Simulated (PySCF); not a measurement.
## NMR shielding calculation of C6H13N

- system: C6H13N
- method: GIAO PBE0/3-21G NMR shielding, non-relativistic, gas phase (PySCF 2.14.0)

The geometry comes from this level: GFN2-xTB. It belongs to a series of runs on one base structure; here: PBE0/3-21G; aux def2-universal-jkfit. Figures and captions count atoms from 1; the log counts them from 0 in places.

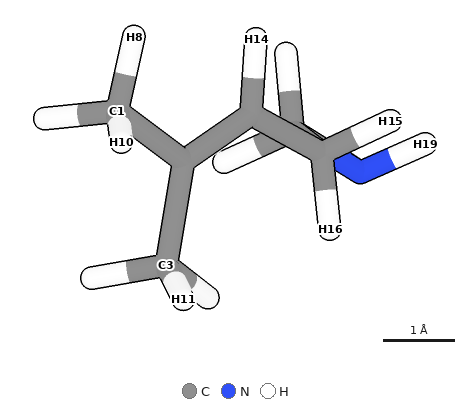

Figure 1. The input geometry (stick view, seen at a tilt; atoms are numbered from 1 in the order of the input).

## The input
```
{"job": {"kind": "nmr", "xc": "PBE0", "basis": "3-21G", "pop": true, "scf": {"aux": "def2-universal-jkfit"}}, "charge": 0, "multiplicity": 1}
C     -2.466949     0.902629    -1.081065
C     -1.376945     0.254505    -0.276406
C     -1.762168    -1.072652     0.306277
C     -0.200935     0.847933    -0.113144
C      0.986906     0.334910     0.640482
C      2.039757    -0.230212    -0.320255
N      3.155259    -0.778516     0.435143
H     -2.156339     1.874233    -1.456142
H     -2.735192     0.272344    -1.928923
H     -3.360934     1.033015    -0.471639
H     -2.531390    -0.935083     1.067013
H     -0.918484    -1.586415     0.754339
H     -2.180082    -1.709721    -0.472382
H     -0.038919     1.804279    -0.596081
H      1.434800     1.156765     1.206037
H      0.714248    -0.445405     1.349061
H      1.596290    -1.047369    -0.896336
H      2.339472     0.558306    -1.032818
H      3.611490    -0.043596     0.966586
H      3.844966    -1.179271    -0.191268
```

The first line tells a small driver script what to run in PySCF; the rest is the geometry in Å.

Run as:
```bash
OMP_NUM_THREADS=1 python <driver script> task.json out
```

## Output
```
final grid: 148080 points
cycle   1  E = -289.2035515380  dE =  5.213e-01  |g| = 4.061e-01  |ddm| = 4.052e+00
cycle   2  E = -289.2073663746  dE = -3.815e-03  |g| = 4.065e-01  |ddm| = 9.402e-01
cycle   3  E = -289.2466118080  dE = -3.925e-02  |g| = 3.115e-02  |ddm| = 4.370e-01
cycle   4  E = -289.2466975552  dE = -8.575e-05  |g| = 2.343e-02  |ddm| = 5.685e-02
cycle   5  E = -289.2468298114  dE = -1.323e-04  |g| = 4.853e-03  |ddm| = 2.925e-02
cycle   6  E = -289.2468355363  dE = -5.725e-06  |g| = 1.375e-03  |ddm| = 6.845e-03
cycle   7  E = -289.2468359962  dE = -4.599e-07  |g| = 1.026e-04  |ddm| = 1.516e-03
cycle   8  E = -289.2468359991  dE = -2.906e-09  |g| = 4.230e-05  |ddm| = 2.110e-04
cycle   9  E = -289.2468359996  dE = -4.472e-10  |g| = 8.632e-06  |ddm| = 5.918e-05
converged SCF energy = -289.2468359996

GIAO shielding tensors (ppm)
atom      isotropic    diamagn.    paramagn.     s11        s22        s33       span
  0 C      182.270     246.939     -64.670    163.946    174.160    208.703     44.757
  1 C       89.961     245.444    -155.483     -0.968     91.050    179.802    180.770
  2 C      190.504     246.909     -56.405    177.108    187.682    206.722     29.615
  3 C       96.708     248.331    -151.623     11.765    114.021    164.339    152.575
  4 C      176.771     241.169     -64.398    155.565    180.007    194.740     39.174
  5 C      165.673     243.809     -78.136    146.337    158.593    192.090     45.753
  6 N      244.650     307.212     -62.562    215.546    251.345    267.058     51.513
  7 H       31.494      29.924       1.570     27.153     30.326     37.003      9.849
  8 H       31.333      30.146       1.187     27.643     29.434     36.921      9.278
  9 H       31.295      30.770       0.525     27.346     29.501     37.039      9.693
 10 H       31.571      31.248       0.323     27.716     29.007     37.990     10.274
 11 H       30.762      29.593       1.169     25.030     31.851     35.406     10.377
 12 H       31.709      31.296       0.414     27.767     29.884     37.477      9.710
 13 H       27.616      32.156      -4.540     24.622     27.525     30.701      6.079
 14 H       31.357      32.405      -1.048     26.829     30.810     36.431      9.602
 15 H       30.362      29.904       0.458     25.640     31.352     34.095      8.455
 16 H       30.313      29.063       1.250     25.481     31.310     34.149      8.668
 17 H       30.127      31.730      -1.603     24.461     31.072     34.848     10.388
 18 H       33.749      30.453       3.296     26.463     32.562     42.221     15.759
 19 H       33.217      30.451       2.766     25.360     30.189     44.102     18.742
```

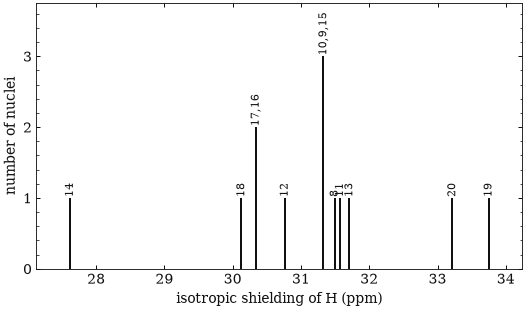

Figure 2. Isotropic shieldings of the hydrogen nuclei in this fixed geometry, labelled by atom number; shielding grows to the right, so chemical shift grows to the left. The least shielded is H14 (27.6 ppm), the most shielded H19 (33.7 ppm).

## Key numbers

| quantity | value |
| --- | --- |
| outcome | converged |
| total energy | −289.246836 hartree |
| HOMO | −5.85 eV |
| LUMO | 1.31 eV |
| dipole moment | 1.24 D |
| isotropic shielding, C | 90.0 to 190.5 ppm |
| isotropic shielding, N | 244.6 ppm |
| isotropic shielding, H | 27.6 to 33.7 ppm |
| hardware | 1 CPU thread, shared host |
| wall time | 8.6 s |
| peak memory | 0.56 GiB |

## Notes

Settings chosen away from the usual ones: PBE0/3-21G; aux def2-universal-jkfit.

Hardware: one thread of Arm Neoverse V1. The machine was shared with other jobs.
